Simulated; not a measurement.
**C₂H₆BFSi: molecular dynamics (part 1 of 3)**

C₂H₆BFSi, computed with RKS BLYP-D4/cc-pVDZ.

It belongs to a series of runs on one base structure; here: dynamics from the highest image of the converged band. Figures and captions count atoms from 1; the log counts them from 0 in places.

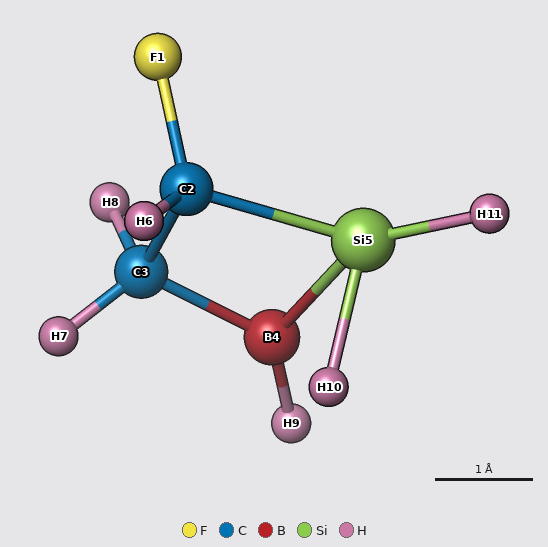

**Figure 1.** The starting structure (ball-and-stick view, seen at a tilt; atoms are numbered from 1 in the order of the input).

Input file
```yaml
crystal:
  periodic: [false, false, false]
  atoms:
    - { symbol: F, position_ang: [1.07236, 1.682889, 1.203798] }
    - { symbol: C, position_ang: [0.92764, 0.599479, 0.306438] }
    - { symbol: C, position_ang: [0.060012, -0.56678, 0.907685] }
    - { symbol: B, position_ang: [-1.168417, -0.706422, -0.125673] }
    - { symbol: Si, position_ang: [-0.415023, 0.815529, -1.090815] }
    - { symbol: H, position_ang: [1.946534, 0.2806, 0.003455] }
    - { symbol: H, position_ang: [0.638584, -1.485082, 1.145032] }
    - { symbol: H, position_ang: [-0.366458, -0.184292, 1.862285] }
    - { symbol: H, position_ang: [-2.00929, -1.554309, -0.268782] }
    - { symbol: H, position_ang: [-0.132348, -0.655985, -1.621129] }
    - { symbol: H, position_ang: [-0.488292, 1.717173, -2.301894] }
basis:
  gaussian: { orbitals: cc-pVDZ }
hamiltonian:
  xc: blyp
  dispersion: d4
md:
  timestep: 0.5
  n_steps: 200
  ensemble: nve
  temperature: 300.0
  initial_velocities: maxwell_boltzmann
  seed: 2872
```

Hardware: 2 threads of Arm Neoverse V1, 24 GiB of memory available, shared host.

Launch command:
```bash
dft run input.yaml --threads 2 --pin off --max-ram 3072MiB --backend cpu --events-out ev --progress --plain --runs-dir out
```

Output
```
Engine: dft, aarch64-unknown-linux-gnu
Functional definition: BLYP
  parameter beta = 0.0042
  parameter a = 0.04918
  parameter b = 0.132
  parameter c = 0.2533
  parameter d = 0.349
  exchange = b88_x(beta = beta)
  correlation = lyp_c(a = a, b = b, c = c, d = d)
1236 factors; their error is unknown
mean field evaluation 1: about -13429.0167 eV, gradient 5.7e1 eV
mean field evaluation 2: about -13399.5386 eV, gradient 1.1e2 eV
mean field evaluation 4: about -13437.8976 eV, gradient 1.1e1 eV
mean field evaluation 8: about -13438.1661 eV, gradient 2.0e-1 eV
mean field evaluation 16: about -13438.1151 eV, gradient 3.9e-4 eV
mean field -13438.11505569 eV, -493.8416196152 hartree, gradient 2.5e-5 eV, S^2 0.000000; 0 other end points of the search recorded, 0 dependent functions left out
the calculation of the forces begins
reference -13438.11538644 eV, -493.8416317698 hartree; 23, 23 occupied and 81, 81 virtual orbitals, 1236 factors
md step     0: t =     0.00 fs  T =   300.0 K  F+E_penalty+E_count = -13438.62570973 eV  E_kin = 0.349002 eV  conserved = -13438.27670774 eV  (29 SCF iters)
these checks for a lower state are left out or cut short: starts, cluster_reference, orbital_swaps, neighbouring_geometries, increment
1236 factors; their error is unknown
mean field -13438.10686638 eV, -493.8413186637 hartree, gradient 2.0e-5 eV, S^2 0.000000; 0 other end points of the search recorded, 0 dependent functions left out
the calculation of the forces begins
reference -13438.10719723 eV, -493.8413308222 hartree; 23, 23 occupied and 81, 81 virtual orbitals, 1236 factors
md step     1: t =     0.50 fs  T =   293.2 K  F+E_penalty+E_count = -13438.61766190 eV  E_kin = 0.341096 eV  conserved = -13438.27656565 eV  (31 SCF iters, 3 dispersion substeps)
[... from here on the SCF iterations and repeated set-up lines of each step are left out, up to the last step ...]
md step     2: t =     1.00 fs  T =   274.4 K  F+E_penalty+E_count = -13438.59547106 eV  E_kin = 0.319265 eV  conserved = -13438.27620638 eV  (31 SCF iters, 3 dispersion substeps)
md step     3: t =     1.50 fs  T =   248.4 K  F+E_penalty+E_count = -13438.56469474 eV  E_kin = 0.288962 eV  conserved = -13438.27573309 eV  (31 SCF iters, 3 dispersion substeps)
md step     4: t =     2.00 fs  T =   221.2 K  F+E_penalty+E_count = -13438.53265622 eV  E_kin = 0.257363 eV  conserved = -13438.27529275 eV  (31 SCF iters, 3 dispersion substeps)
md step     5: t =     2.50 fs  T =   198.7 K  F+E_penalty+E_count = -13438.50617551 eV  E_kin = 0.231153 eV  conserved = -13438.27502298 eV  (31 SCF iters, 3 dispersion substeps)
md step     6: t =     3.00 fs  T =   184.4 K  F+E_penalty+E_count = -13438.48945699 eV  E_kin = 0.214464 eV  conserved = -13438.27499332 eV  (31 SCF iters, 3 dispersion substeps)
md step     7: t =     3.50 fs  T =   178.7 K  F+E_penalty+E_count = -13438.48301122 eV  E_kin = 0.207833 eV  conserved = -13438.27517814 eV  (32 SCF iters, 3 dispersion substeps)
md step     8: t =     4.00 fs  T =   179.3 K  F+E_penalty+E_count = -13438.48401544 eV  E_kin = 0.208535 eV  conserved = -13438.27548039 eV  (32 SCF iters, 3 dispersion substeps)
md step     9: t =     4.50 fs  T =   182.2 K  F+E_penalty+E_count = -13438.48776576 eV  E_kin = 0.211979 eV  conserved = -13438.27578700 eV  (32 SCF iters, 3 dispersion substeps)
md step    10: t =     5.00 fs  T =   183.4 K  F+E_penalty+E_count = -13438.48942373 eV  E_kin = 0.213411 eV  conserved = -13438.27601224 eV  (32 SCF iters, 3 dispersion substeps)
md step    11: t =     5.50 fs  T =   179.9 K  F+E_penalty+E_count = -13438.48539824 eV  E_kin = 0.209289 eV  conserved = -13438.27610966 eV  (32 SCF iters, 3 dispersion substeps)
md step    12: t =     6.00 fs  T =   170.3 K  F+E_penalty+E_count = -13438.47413725 eV  E_kin = 0.198075 eV  conserved = -13438.27606251 eV  (32 SCF iters, 3 dispersion substeps)
md step    13: t =     6.50 fs  T =   155.2 K  F+E_penalty+E_count = -13438.45641396 eV  E_kin = 0.180535 eV  conserved = -13438.27587865 eV  (32 SCF iters, 3 dispersion substeps)
md step    14: t =     7.00 fs  T =   137.2 K  F+E_penalty+E_count = -13438.43519303 eV  E_kin = 0.159600 eV  conserved = -13438.27559335 eV  (32 SCF iters, 3 dispersion substeps)
md step    15: t =     7.50 fs  T =   120.1 K  F+E_penalty+E_count = -13438.41503561 eV  E_kin = 0.139760 eV  conserved = -13438.27527602 eV  (32 SCF iters, 3 dispersion substeps)
md step    16: t =     8.00 fs  T =   108.3 K  F+E_penalty+E_count = -13438.40096281 eV  E_kin = 0.125937 eV  conserved = -13438.27502625 eV  (32 SCF iters, 3 dispersion substeps)
md step    17: t =     8.50 fs  T =   104.8 K  F+E_penalty+E_count = -13438.39689291 eV  E_kin = 0.121951 eV  conserved = -13438.27494234 eV  (32 SCF iters, 3 dispersion substeps)
md step    18: t =     9.00 fs  T =   110.9 K  F+E_penalty+E_count = -13438.40413252 eV  E_kin = 0.129056 eV  conserved = -13438.27507697 eV  (30 SCF iters, 3 dispersion substeps)
md step    19: t =     9.50 fs  T =   124.8 K  F+E_penalty+E_count = -13438.42059391 eV  E_kin = 0.145190 eV  conserved = -13438.27540403 eV  (32 SCF iters, 3 dispersion substeps)
md step    20: t =    10.00 fs  T =   142.2 K  F+E_penalty+E_count = -13438.44121181 eV  E_kin = 0.165387 eV  conserved = -13438.27582475 eV  (32 SCF iters, 3 dispersion substeps)
md step    21: t =    10.50 fs  T =   157.5 K  F+E_penalty+E_count = -13438.45947941 eV  E_kin = 0.183274 eV  conserved = -13438.27620509 eV  (32 SCF iters, 3 dispersion substeps)
md step    22: t =    11.00 fs  T =   166.0 K  F+E_penalty+E_count = -13438.46953328 eV  E_kin = 0.193110 eV  conserved = -13438.27642339 eV  (32 SCF iters, 3 dispersion substeps)
md step    23: t =    11.50 fs  T =   164.7 K  F+E_penalty+E_count = -13438.46805907 eV  E_kin = 0.191654 eV  conserved = -13438.27640522 eV  (32 SCF iters, 3 dispersion substeps)
md step    24: t =    12.00 fs  T =   154.1 K  F+E_penalty+E_count = -13438.45544852 eV  E_kin = 0.179303 eV  conserved = -13438.27614502 eV  (32 SCF iters, 3 dispersion substeps)
md step    25: t =    12.50 fs  T =   137.7 K  F+E_penalty+E_count = -13438.43586314 eV  E_kin = 0.160149 eV  conserved = -13438.27571387 eV  (32 SCF iters, 3 dispersion substeps)
md step    26: t =    13.00 fs  T =   121.1 K  F+E_penalty+E_count = -13438.41609262 eV  E_kin = 0.140845 eV  conserved = -13438.27524768 eV  (32 SCF iters, 3 dispersion substeps)
md step    27: t =    13.50 fs  T =   110.5 K  F+E_penalty+E_count = -13438.40342826 eV  E_kin = 0.128525 eV  conserved = -13438.27490360 eV  (32 SCF iters, 3 dispersion substeps)
md step    28: t =    14.00 fs  T =   110.4 K  F+E_penalty+E_count = -13438.40324242 eV  E_kin = 0.128448 eV  conserved = -13438.27479418 eV  (32 SCF iters, 3 dispersion substeps)
md step    29: t =    14.50 fs  T =   122.3 K  F+E_penalty+E_count = -13438.41726294 eV  E_kin = 0.142325 eV  conserved = -13438.27493748 eV  (32 SCF iters, 3 dispersion substeps)
md step    30: t =    15.00 fs  T =   144.4 K  F+E_penalty+E_count = -13438.44327029 eV  E_kin = 0.168009 eV  conserved = -13438.27526158 eV  (32 SCF iters, 3 dispersion substeps)
md step    31: t =    15.50 fs  T =   172.4 K  F+E_penalty+E_count = -13438.47617368 eV  E_kin = 0.200521 eV  conserved = -13438.27565302 eV  (32 SCF iters, 3 dispersion substeps)
md step    32: t =    16.00 fs  T =   200.9 K  F+E_penalty+E_count = -13438.50975850 eV  E_kin = 0.233750 eV  conserved = -13438.27600891 eV  (31 SCF iters, 3 dispersion substeps)
md step    33: t =    16.50 fs  T =   225.3 K  F+E_penalty+E_count = -13438.53831954 eV  E_kin = 0.262058 eV  conserved = -13438.27626124 eV  (31 SCF iters, 3 dispersion substeps)
md step    34: t =    17.00 fs  T =   241.9 K  F+E_penalty+E_count = -13438.55778996 eV  E_kin = 0.281417 eV  conserved = -13438.27637323 eV  (31 SCF iters, 3 dispersion substeps)
md step    35: t =    17.50 fs  T =   249.3 K  F+E_penalty+E_count = -13438.56637709 eV  E_kin = 0.290049 eV  conserved = -13438.27632837 eV  (31 SCF iters, 3 dispersion substeps)
md step    36: t =    18.00 fs  T =   248.2 K  F+E_penalty+E_count = -13438.56482438 eV  E_kin = 0.288691 eV  conserved = -13438.27613315 eV  (31 SCF iters, 3 dispersion substeps)
md step    37: t =    18.50 fs  T =   241.1 K  F+E_penalty+E_count = -13438.55627339 eV  E_kin = 0.280446 eV  conserved = -13438.27582780 eV  (30 SCF iters, 3 dispersion substeps)
md step    38: t =    19.00 fs  T =   232.2 K  F+E_penalty+E_count = -13438.54557693 eV  E_kin = 0.270083 eV  conserved = -13438.27549377 eV  (31 SCF iters, 3 dispersion substeps)
md step    39: t =    19.50 fs  T =   225.9 K  F+E_penalty+E_count = -13438.53799277 eV  E_kin = 0.262754 eV  conserved = -13438.27523843 eV  (31 SCF iters, 3 dispersion substeps)
md step    40: t =    20.00 fs  T =   225.5 K  F+E_penalty+E_count = -13438.53751699 eV  E_kin = 0.262363 eV  conserved = -13438.27515428 eV  (31 SCF iters, 3 dispersion substeps)
md step    41: t =    20.50 fs  T =   232.3 K  F+E_penalty+E_count = -13438.54547277 eV  E_kin = 0.270199 eV  conserved = -13438.27527383 eV  (31 SCF iters, 3 dispersion substeps)
md step    42: t =    21.00 fs  T =   244.5 K  F+E_penalty+E_count = -13438.56002503 eV  E_kin = 0.284475 eV  conserved = -13438.27555032 eV  (32 SCF iters, 3 dispersion substeps)
md step    43: t =    21.50 fs  T =   258.8 K  F+E_penalty+E_count = -13438.57690849 eV  E_kin = 0.301031 eV  conserved = -13438.27587773 eV  (32 SCF iters, 3 dispersion substeps)
md step    44: t =    22.00 fs  T =   270.7 K  F+E_penalty+E_count = -13438.59107777 eV  E_kin = 0.314945 eV  conserved = -13438.27613254 eV  (32 SCF iters, 3 dispersion substeps)
md step    45: t =    22.50 fs  T =   277.1 K  F+E_penalty+E_count = -13438.59862266 eV  E_kin = 0.322403 eV  conserved = -13438.27621927 eV  (32 SCF iters, 3 dispersion substeps)
md step    46: t =    23.00 fs  T =   276.9 K  F+E_penalty+E_count = -13438.59826213 eV  E_kin = 0.322163 eV  conserved = -13438.27609889 eV  (32 SCF iters, 3 dispersion substeps)
md step    47: t =    23.50 fs  T =   271.7 K  F+E_penalty+E_count = -13438.59193872 eV  E_kin = 0.316133 eV  conserved = -13438.27580540 eV  (32 SCF iters, 3 dispersion substeps)
md step    48: t =    24.00 fs  T =   265.5 K  F+E_penalty+E_count = -13438.58426174 eV  E_kin = 0.308818 eV  conserved = -13438.27544349 eV  (32 SCF iters, 3 dispersion substeps)
md step    49: t =    24.50 fs  T =   262.8 K  F+E_penalty+E_count = -13438.58086567 eV  E_kin = 0.305710 eV  conserved = -13438.27515565 eV  (32 SCF iters, 3 dispersion substeps)
md step    50: t =    25.00 fs  T =   267.5 K  F+E_penalty+E_count = -13438.58621744 eV  E_kin = 0.311158 eV  conserved = -13438.27505912 eV  (32 SCF iters, 3 dispersion substeps)
md step    51: t =    25.50 fs  T =   280.8 K  F+E_penalty+E_count = -13438.60182491 eV  E_kin = 0.326638 eV  conserved = -13438.27518701 eV  (32 SCF iters, 3 dispersion substeps)
md step    52: t =    26.00 fs  T =   301.1 K  F+E_penalty+E_count = -13438.62571661 eV  E_kin = 0.350240 eV  conserved = -13438.27547611 eV  (32 SCF iters, 3 dispersion substeps)
md step    53: t =    26.50 fs  T =   324.5 K  F+E_penalty+E_count = -13438.65336301 eV  E_kin = 0.377548 eV  conserved = -13438.27581463 eV  (32 SCF iters, 3 dispersion substeps)
md step    54: t =    27.00 fs  T =   346.7 K  F+E_penalty+E_count = -13438.67938008 eV  E_kin = 0.403279 eV  conserved = -13438.27610153 eV  (32 SCF iters, 3 dispersion substeps)
md step    55: t =    27.50 fs  T =   363.5 K  F+E_penalty+E_count = -13438.69911436 eV  E_kin = 0.422833 eV  conserved = -13438.27628096 eV  (31 SCF iters, 3 dispersion substeps)
md step    56: t =    28.00 fs  T =   372.4 K  F+E_penalty+E_count = -13438.70958548 eV  E_kin = 0.433250 eV  conserved = -13438.27633576 eV  (30 SCF iters, 3 dispersion substeps)
md step    57: t =    28.50 fs  T =   372.7 K  F+E_penalty+E_count = -13438.70982506 eV  E_kin = 0.433559 eV  conserved = -13438.27626635 eV  (31 SCF iters, 3 dispersion substeps)
md step    58: t =    29.00 fs  T =   365.2 K  F+E_penalty+E_count = -13438.70089948 eV  E_kin = 0.424820 eV  conserved = -13438.27607941 eV  (31 SCF iters, 3 dispersion substeps)
md step    59: t =    29.50 fs  T =   352.4 K  F+E_penalty+E_count = -13438.68578643 eV  E_kin = 0.409993 eV  conserved = -13438.27579379 eV  (31 SCF iters, 3 dispersion substeps)
md step    60: t =    30.00 fs  T =   338.3 K  F+E_penalty+E_count = -13438.66901900 eV  E_kin = 0.393562 eV  conserved = -13438.27545684 eV  (31 SCF iters, 3 dispersion substeps)
md step    61: t =    30.50 fs  T =   327.3 K  F+E_penalty+E_count = -13438.65588181 eV  E_kin = 0.380730 eV  conserved = -13438.27515197 eV  (31 SCF iters, 3 dispersion substeps)
md step    62: t =    31.00 fs  T =   323.3 K  F+E_penalty+E_count = -13438.65109738 eV  E_kin = 0.376120 eV  conserved = -13438.27497708 eV  (31 SCF iters, 3 dispersion substeps)
md step    63: t =    31.50 fs  T =   328.6 K  F+E_penalty+E_count = -13438.65732656 eV  E_kin = 0.382324 eV  conserved = -13438.27500304 eV  (31 SCF iters, 3 dispersion substeps)
md step    64: t =    32.00 fs  T =   342.9 K  F+E_penalty+E_count = -13438.67410719 eV  E_kin = 0.398871 eV  conserved = -13438.27523572 eV  (32 SCF iters, 3 dispersion substeps)
md step    65: t =    32.50 fs  T =   362.9 K  F+E_penalty+E_count = -13438.69779793 eV  E_kin = 0.422192 eV  conserved = -13438.27560596 eV  (32 SCF iters, 3 dispersion substeps)
md step    66: t =    33.00 fs  T =   384.0 K  F+E_penalty+E_count = -13438.72266193 eV  E_kin = 0.446667 eV  conserved = -13438.27599488 eV  (31 SCF iters, 3 dispersion substeps)
md step    67: t =    33.50 fs  T =   400.9 K  F+E_penalty+E_count = -13438.74270860 eV  E_kin = 0.466431 eV  conserved = -13438.27627740 eV  (31 SCF iters, 3 dispersion substeps)
md step    68: t =    34.00 fs  T =   410.3 K  F+E_penalty+E_count = -13438.75363529 eV  E_kin = 0.477273 eV  conserved = -13438.27636204 eV  (31 SCF iters, 3 dispersion substeps)
md step    69: t =    34.50 fs  T =   410.9 K  F+E_penalty+E_count = -13438.75423290 eV  E_kin = 0.478011 eV  conserved = -13438.27622153 eV  (31 SCF iters, 3 dispersion substeps)
md step    70: t =    35.00 fs  T =   404.8 K  F+E_penalty+E_count = -13438.74678112 eV  E_kin = 0.470873 eV  conserved = -13438.27590784 eV  (31 SCF iters, 3 dispersion substeps)
md step    71: t =    35.50 fs  T =   396.0 K  F+E_penalty+E_count = -13438.73621194 eV  E_kin = 0.460670 eV  conserved = -13438.27554243 eV  (31 SCF iters, 3 dispersion substeps)
md step    72: t =    36.00 fs  T =   389.4 K  F+E_penalty+E_count = -13438.72822323 eV  E_kin = 0.452952 eV  conserved = -13438.27527079 eV  (31 SCF iters, 3 dispersion substeps)
md step    73: t =    36.50 fs  T =   388.4 K  F+E_penalty+E_count = -13438.72705515 eV  E_kin = 0.451862 eV  conserved = -13438.27519330 eV  (31 SCF iters, 3 dispersion substeps)
md step    74: t =    37.00 fs  T =   394.2 K  F+E_penalty+E_count = -13438.73395799 eV  E_kin = 0.458642 eV  conserved = -13438.27531621 eV  (31 SCF iters, 3 dispersion substeps)
md step    75: t =    37.50 fs  T =   405.3 K  F+E_penalty+E_count = -13438.74707143 eV  E_kin = 0.471511 eV  conserved = -13438.27556015 eV  (31 SCF iters, 3 dispersion substeps)
md step    76: t =    38.00 fs  T =   418.4 K  F+E_penalty+E_count = -13438.76260367 eV  E_kin = 0.486788 eV  conserved = -13438.27581525 eV  (29 SCF iters, 3 dispersion substeps)
md step    77: t =    38.50 fs  T =   430.2 K  F+E_penalty+E_count = -13438.77650603 eV  E_kin = 0.500508 eV  conserved = -13438.27599813 eV  (31 SCF iters, 3 dispersion substeps)
md step    78: t =    39.00 fs  T =   438.2 K  F+E_penalty+E_count = -13438.78579894 eV  E_kin = 0.509726 eV  conserved = -13438.27607290 eV  (31 SCF iters, 3 dispersion substeps)
md step    79: t =    39.50 fs  T =   441.1 K  F+E_penalty+E_count = -13438.78919565 eV  E_kin = 0.513155 eV  conserved = -13438.27604048 eV  (31 SCF iters, 3 dispersion substeps)
md step    80: t =    40.00 fs  T =   439.5 K  F+E_penalty+E_count = -13438.78715071 eV  E_kin = 0.511233 eV  conserved = -13438.27591769 eV  (31 SCF iters, 3 dispersion substeps)
md step    81: t =    40.50 fs  T =   434.9 K  F+E_penalty+E_count = -13438.78161802 eV  E_kin = 0.505891 eV  conserved = -13438.27572733 eV  (31 SCF iters, 3 dispersion substeps)
md step    82: t =    41.00 fs  T =   429.9 K  F+E_penalty+E_count = -13438.77566373 eV  E_kin = 0.500161 eV  conserved = -13438.27550320 eV  (31 SCF iters, 3 dispersion substeps)
md step    83: t =    41.50 fs  T =   427.7 K  F+E_penalty+E_count = -13438.77287976 eV  E_kin = 0.497580 eV  conserved = -13438.27529980 eV  (31 SCF iters, 3 dispersion substeps)
md step    84: t =    42.00 fs  T =   430.9 K  F+E_penalty+E_count = -13438.77649071 eV  E_kin = 0.501302 eV  conserved = -13438.27518847 eV  (31 SCF iters, 3 dispersion substeps)
md step    85: t =    42.50 fs  T =   441.0 K  F+E_penalty+E_count = -13438.78823064 eV  E_kin = 0.512996 eV  conserved = -13438.27523417 eV  (31 SCF iters, 3 dispersion substeps)
```

The BLYP-D4/cc-pVDZ dynamics run behind this (11 atoms in its input) took 6.7 min on 2 threads of Arm Neoverse V1. The machine was shared with other jobs. The program was a development build.
